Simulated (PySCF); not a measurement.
## C₄H₆O₂: NMR shielding calculation

C₄H₆O₂, computed with GIAO OLYP/6-31G NMR shielding, non-relativistic, IEF-PCM dimethylsulfoxide (PySCF 2.14.0).

The geometry comes from this level: GFN2-xTB. It belongs to a series of runs on one base structure; here: solvent dimethylsulfoxide; OLYP/6-31G; grid level 4. Figures and captions count atoms from 1; the log counts them from 0 in places.

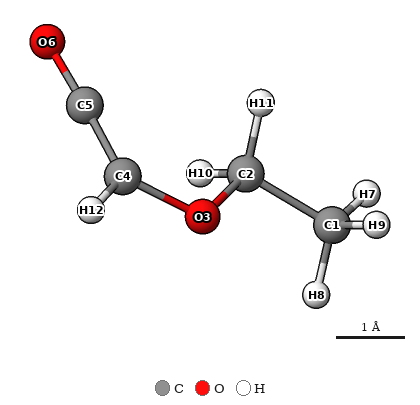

Fig. 1: The input geometry (ball-and-stick view, seen at an oblique angle; atoms are numbered from 1 in the order of the input).

Input file
```
{"job": {"kind": "nmr", "xc": "OLYP", "basis": "6-31G", "solvent": "dimethylsulfoxide", "pop": false, "grid": 4}, "charge": 0, "multiplicity": 1}
C     -1.882070    -0.190201    -0.254930
C     -0.430611    -0.229791     0.191037
O      0.320831     0.598222    -0.671834
C      1.666827     0.653058    -0.375120
C      2.284319     0.036108     0.588015
O      2.896167    -0.492496     1.435969
H     -2.484789    -0.821117     0.391794
H     -1.964070    -0.544449    -1.278772
H     -2.255039     0.829274    -0.209977
H     -0.039604    -1.258395     0.152012
H     -0.332142     0.128246     1.227641
H      2.221379     1.290855    -1.045343
```

The first line tells a small driver script what to run in PySCF; the rest is the geometry in Å.

Run as:
```bash
OMP_NUM_THREADS=1 python <driver script> task.json out
```

Output
```
coarse grid: 10240 points
cycle   1  E = -306.1373551761  dE =  9.051e-01  |g| = 8.511e-01  |ddm| = 3.467e+00
cycle   2  E = -305.4403088660  dE =  6.970e-01  |g| = 2.017e+00  |ddm| = 2.707e+00
cycle   3  E = -306.2628342533  dE = -8.225e-01  |g| = 3.387e-01  |ddm| = 1.958e+00
cycle   4  E = -306.2874548030  dE = -2.462e-02  |g| = 1.315e-01  |ddm| = 4.188e-01
cycle   5  E = -306.2909069656  dE = -3.452e-03  |g| = 4.793e-02  |ddm| = 1.777e-01
cycle   6  E = -306.2914550793  dE = -5.481e-04  |g| = 9.961e-03  |ddm| = 5.196e-02
cycle   7  E = -306.2914796783  dE = -2.460e-05  |g| = 2.282e-03  |ddm| = 1.112e-02
cycle   8  E = -306.2914809501  dE = -1.272e-06  |g| = 4.710e-04  |ddm| = 2.560e-03
final grid: 265200 points
cycle   9  E = -306.2235711833  dE =  7.592e-05  |g| = 2.840e-02  |ddm| = 4.146e-02
cycle  10  E = -306.2227014970  dE =  8.697e-04  |g| = 7.173e-02  |ddm| = 7.598e-02
cycle  11  E = -306.2237107996  dE = -1.009e-03  |g| = 9.742e-03  |ddm| = 5.749e-02
cycle  12  E = -306.2237304044  dE = -1.960e-05  |g| = 1.193e-03  |ddm| = 8.480e-03
cycle  13  E = -306.2237307589  dE = -3.544e-07  |g| = 2.404e-04  |ddm| = 1.524e-03
cycle  14  E = -306.2237307733  dE = -1.445e-08  |g| = 9.461e-05  |ddm| = 3.403e-04
cycle  15  E = -306.2237307757  dE = -2.384e-09  |g| = 9.226e-06  |ddm| = 9.071e-05
cycle  16  E = -306.2237307757  dE = -1.808e-11  |g| = 2.279e-06  |ddm| = 9.320e-06
```

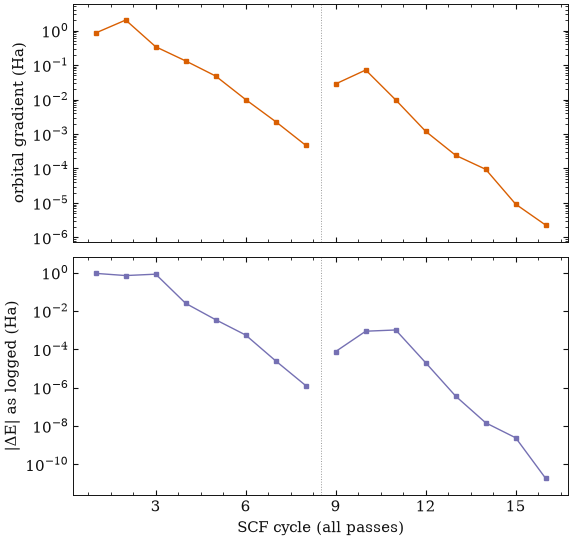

Fig. 2: Convergence of the self-consistent field: orbital gradient and size of the energy change against the SCF cycle. The dotted line marks the change from a coarse to the final integration grid. The first 8 cycles use a coarse grid, the final grid takes over at cycle 9, and the field converges after 16 cycles in all.

```
converged SCF energy = -306.2237307757

GIAO shielding tensors (ppm)
atom      isotropic    diamagn.    paramagn.     s11        s22        s33       span
  0 C      178.549     247.032     -68.483    161.770    178.841    195.036     33.266
  1 C      129.380     245.770    -116.390     92.349    113.965    181.825     89.475
  2 O      333.461     396.569     -63.108    201.769    274.327    524.287    322.518
  3 C      116.751     252.459    -135.708     39.631    130.662    179.960    140.329
  4 C      -48.207     262.001    -310.208   -125.711    -42.019     23.109    148.820
  5 O     -192.538     401.940    -594.478   -597.138   -214.860    234.383    831.521
  6 H       31.741      29.714       2.027     27.751     29.240     38.231     10.480
  7 H       31.302      30.010       1.292     27.688     29.677     36.540      8.852
  8 H       31.301      30.009       1.292     27.687     29.674     36.542      8.855
  9 H       29.436      31.493      -2.057     24.720     29.545     34.042      9.322
 10 H       29.437      31.490      -2.053     24.724     29.546     34.041      9.317
 11 H       26.452      26.608      -0.156     20.324     23.560     35.473     15.149
```

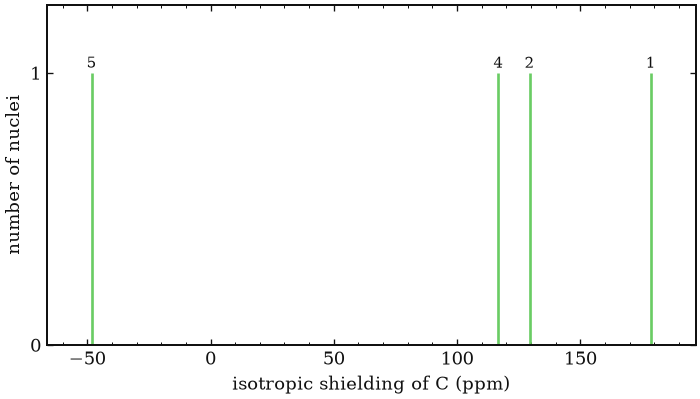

Fig. 3: Isotropic shieldings of the carbon nuclei in this fixed geometry, labelled by atom number; shielding grows to the right, so chemical shift grows to the left. The least shielded is C5 (−48.2 ppm), the most shielded C1 (178.5 ppm).

Results in brief

- outcome: converged
- total energy: −306.223731 hartree
- HOMO: −4.38 eV
- LUMO: −2.35 eV
- dipole moment: 1.33 D
- isotropic shielding, C: −48.2 to 178.5 ppm
- isotropic shielding, O: −192.5 to 333.5 ppm
- isotropic shielding, H: 26.5 to 31.7 ppm
- hardware: 1 CPU thread, shared host
- wall time: 14 s
- peak memory: 0.5 GiB

Remarks

Settings chosen away from the usual ones: solvent dimethylsulfoxide; OLYP/6-31G; grid level 4.

Hardware: one thread of Intel Xeon at 2.7 GHz. The machine was shared with other jobs.
